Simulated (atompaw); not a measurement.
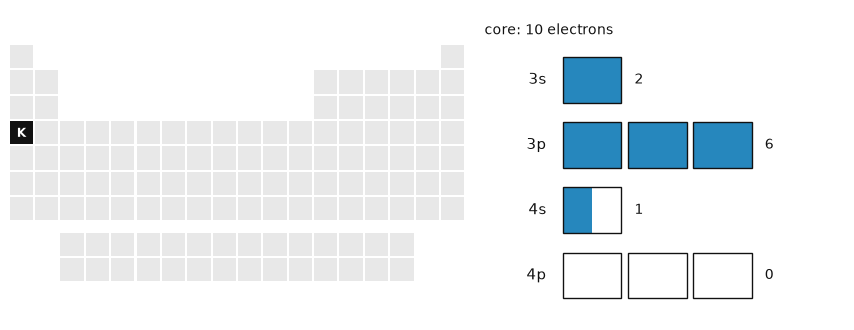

Fig. 1: Left, the place of potassium in the periodic table; right, the valence shells of the reference configuration: a box for each of the 2l + 1 orbitals, shaded by the share of the shell that is filled, with the electron count at the right.

Run report: K, pseudopotential generation

- system: potassium (K, Z = 19), core [Ne], reference valence 3s2 3p6 4s1 4p0, valence charge 9.
- method: PAW (atompaw) potential, PBE, scalar-relativistic, made with atompaw 4.2.0.5

Input file:
```
K 19
GGA-PBE scalarrelativistic loggrid 1500 logderivrange -5 5 251
4 4 0 0 0 0
4 0 1
4 1 0
0 0 0
c
c
v
v
c
v
v
3
2.65 2.45 2.40 2.10
n
n
y
0.4
n
y
0.1
n
custom rrkj vanderbiltortho sinc
4 1 ultrasoft
1.75
2.25
1.70
2.65
2.65
2.00
```

The lines that ask for output files, and the closing END, are left off the end of the input.

Command:
```bash
atompaw < K.input > K.log
```

The program's output:
```
 Completed calculations for K (AE)

 Exchange-correlation type: GGA, Perdew-Burke-Ernzerhof

 Radial integration grid is logarithmic
 r0 =   4.2633078E-04 h =   8.1002849E-03   n =      1500 rmax =   8.0000000E+01

 Scalar relativistic calculation

 AEatom converged in  33 iterations
   nz     =  19.00
   delta  =       4.954536812011E-17

 All Electron Orbital energies:
  n  l      occupancy      energy
  1  0      2.0000000E+00 -2.5888078E+02
  2  0      2.0000000E+00 -2.5974826E+01
  3  0      2.0000000E+00 -2.5976725E+00
  4  0      1.0000000E+00 -1.7044591E-01
  2  1      6.0000000E+00 -2.0588352E+01
  3  1      6.0000000E+00 -1.3827710E+00
  4  1      0.0000000E+00 -5.9135176E-02

 Total energy
   Total                    :    -1204.17354431417743

 ---
 Completed calculations for K (SC)

 Exchange-correlation type: GGA, Perdew-Burke-Ernzerhof

 Radial integration grid is logarithmic
 r0 =   4.2633078E-04 h =   8.1002849E-03   n =      1500 rmax =   8.0000000E+01

 Scalar relativistic calculation

 SCatom converged in   2 iterations
   nz     =  19.00
   delta  =       3.610638191422E-17

 Valence Electron Orbital energies:
  n  l      occupancy      energy
   3  0      2.0000000E+00 -2.5976725E+00
   4  0      1.0000000E+00 -1.7044591E-01
   3  1      6.0000000E+00 -1.3827710E+00
   4  1      0.0000000E+00 -5.9135176E-02

 Total energy
   Total                    :    -1204.17354431461854
   Valence                  :     -112.93452947579831

 PAW parameters:
       lmax =            3
         rc =    2.6637963171634857
        irc =         1080
   rc_shape =    2.4564959891424238
    rc_vloc =    2.4170131337610767
    rc_core =    2.1060236669411707
   Vloc: Non norm-conserving form with l= 4;e=   1.0000E+00
   Projector type: RRKJ pseudization + Vanderbilt ortho.
   Sinc^2 compensation charge shape zeroed at   2.4565E+00

 Number of basis functions     6
 No.   n  nodes  l      Energy         Cp coeff         Occ
  1    3    2    0   -0.2597672E+01  0.1640203E+00  0.2000000E+01
  2    4    3    0   -0.1704459E+00 -0.1023505E+02  0.1000000E+01
  3    3    1    1   -0.1382771E+01 -0.2081636E+01  0.6000000E+01
  4    4    2    1   -0.5913518E-01 -0.1801706E+02  0.0000000E+00
  5  999    0    2    0.4000000E+00 -0.4635210E+00  0.0000000E+00
  6  999    0    3    0.1000000E+00 -0.1022861E+03  0.0000000E+00

 Eigenvalues of overlap operator (in the basis of projectors):
    1       -1.89833073E-01
    2        1.05410530E-01
    3        9.62681372E-01
    4        3.51438571E+01
    5        1.05313662E+02
    6        2.53170848E+02

The overlap operator has at least one negative eigenvalue!
It might be not positive definite...
Program is stopping.
This probably means that your projectors are too similar
or that your PAW basis is incomplete.
Advice: try to change your input parameters (f.i. : reference energies).
```

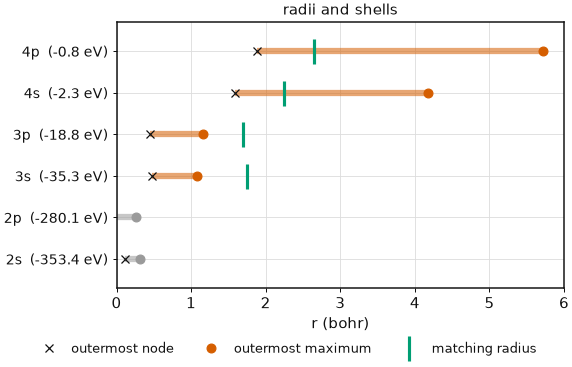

Fig. 2: Outer shells of the all-electron reference atom: each bar runs from the outermost node (or the nucleus) to the outermost maximum of u(r); the tick is the radius chosen for the pseudo-wave. Shells without a tick have no pseudo-wave of their own. Levels, nodes and maxima are from ld1.x, scalar-relativistic.

- Radii against the shells: 3s: 1.75 bohr, outside the maximum; 3p: 1.70 bohr, outside the maximum; 4s: 2.25 bohr, between node and maximum; 4p: 2.65 bohr, between node and maximum.

What the run reported:

- outcome: ended with an error
- hardware: 1 CPU thread, shared host
- wall time: 4.1 s

What went wrong:

The generator stopped with the message “atompaw: The overlap operator has at least one negative eigenvalue!”. In words: the overlap operator built from these waves and projectors is not positive definite.
